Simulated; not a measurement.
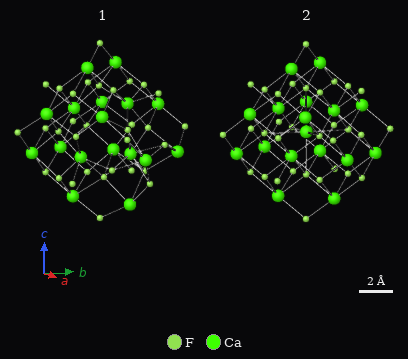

Two geometries of a defect cell of composition F₆₃Ca₃₃ (cell charge −2), drawn at one scale. One is the start of a relaxation, the other its converged end. A ball-and-stick model of the atoms within 5.8 Å of the atom that moves most (axes of the cell of the calculation (origin shifted)), seen slightly off an axis.

The calculation used DFT, PBEsol, PAW, plane waves. Settings: plane-wave cutoff 420 eV; k-point mesh 1 × 1 × 1; mesh shifted by (0.25, 0.25, 0.25); collinear spin; atoms relaxed in a fixed cell; force threshold 0.03 eV/Å; at most 80 steps.

**Which of the two is the end point?**

Structure 1 is the relaxed one. After 28 geometry steps the energy has fallen by 5.851 eV per cell of the calculation. Largest force component: 2 eV/Å at the start, 0.025 eV/Å at the end. The atom that moves furthest is a Ca atom (2.38 Å along [1 1 −1]). By element the largest moves are Ca 2.38 Å, F 0.86 Å. The cell stays as it was. Among the contacts that change: Ca–Ca 2.353 → 4.763 Å, Ca–F 4.677 → 2.363 Å, Ca–F 2.723 → 4.701 Å, Ca–F 2.719 → 4.682 Å. New bonds form, among them: Ca–F (3.81 → 2.31 Å), Ca–F (3.81 → 2.32 Å), Ca–F (3.81 → 2.37 Å), Ca–F (4.68 → 2.36 Å). Bonds break, among them: Ca–F (2.35 → 3.31 Å), Ca–F (2.35 → 3.34 Å), Ca–F (2.35 → 3.51 Å), Ca–F (2.35 → 3.53 Å). Among the angles between lasting bonds that change: Ca–F–Ca 125.4° → 78.5°, Ca–F–Ca 126.5° → 168.5°, Ca–F–Ca 125.3° → 84.9°. The run took 71 s on 1 × NVIDIA GB300 Max-Q with 8 threads of Arm Neoverse-V2, peak memory 2.3 GiB.

Limits of the set-up: the cell is charged, on a uniform background, and energies carry no finite-size correction.
